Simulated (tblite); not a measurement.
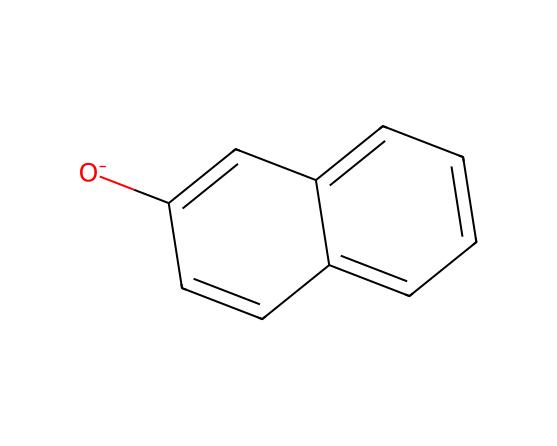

(Drawn from a calculation with tblite.)

Charge −1, singlet.

Question: Transcribe the drawing into SMILES.

Answer: [O-]c1ccc2ccccc2c1

Question: What is the molecular formula?

Answer: C10H7O, charge -1.

Question: An optimisation with GFN2-xTB gave a structure of which point group?

Answer: Cs.

The GFN2-xTB harmonic vibrations run behind this (18 atoms in its input) took 1.1 s (wall time) on 2 threads of AMD EPYC 7R43, with a peak memory of 0.18 GiB. The host was shared, so the time is rough.
